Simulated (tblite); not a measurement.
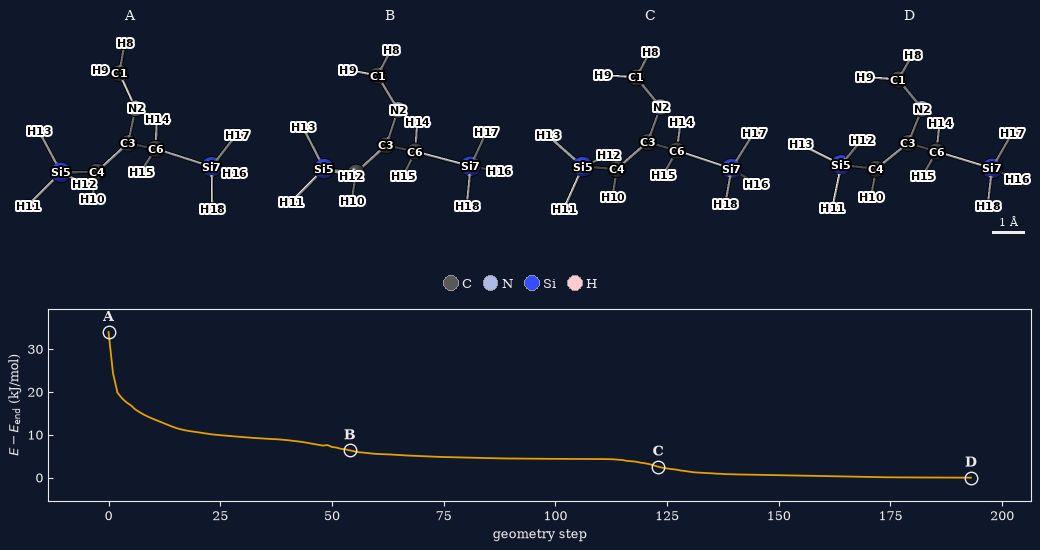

Frames of a relaxation of C4H11NSi2, marked on the history of the run. A ball-and-stick model, seen at a tilt.

These are results of GFN2-xTB geometry optimisation, gas phase (tblite 0.8.0), not measurements. 

### Describe the path.

The energy falls by 34.0 kJ/mol in 193 geometry steps. H12 moves most after the best rigid fit: 1.41 Å. Largest moves by element: H 1.41 Å, C 0.53 Å, N 0.41 Å, Si 0.29 Å. Some distances before and after: C6–Si7 1.873 → 1.911 Å, Si7–H17 1.494 → 1.459 Å, C4–Si5 1.837 → 1.869 Å, Si7–H18 1.495 → 1.464 Å. Bond angles that change, for instance: C1–N2–C3 116.0° → 124.5°, N2–C3–C6 117.3° → 112.1°, C3–C6–Si7 115.2° → 110.1°. Among other motions, groups turn about N2–C3 by about 50°, C4–Si5 by about 45°. From step 0 to 54: H9 moves most (0.67 Å), energy −27.6 kJ/mol. From step 54 to 123: H atoms move most (0.68 Å), energy −3.81 kJ/mol. From step 123 to 193: H12 moves most (0.55 Å), energy −2.56 kJ/mol.

```csv
step,"E − E(0), kJ/mol"
0,0.00
1,-9.60
2,-14.14
3,-15.43
4,-16.40
5,-17.10
6,-18.08
7,-18.72
8,-19.33
9,-19.83
10,-20.28
20,-23.38
29,-24.41
39,-25.12
49,-26.37
58,-28.25
68,-28.87
77,-29.20
87,-29.46
97,-29.57
106,-29.60
116,-30.05
126,-31.99
135,-32.96
145,-33.29
154,-33.47
164,-33.69
174,-33.89
183,-33.95
193,-33.98
```

The GFN2-xTB geometry optimisation behind this (18 atoms in its input) took 1.5 s of wall time on one thread of Intel Xeon Platinum 8488C, with a peak memory of 0.18 GiB. The host was shared with other jobs, which can slow a run.
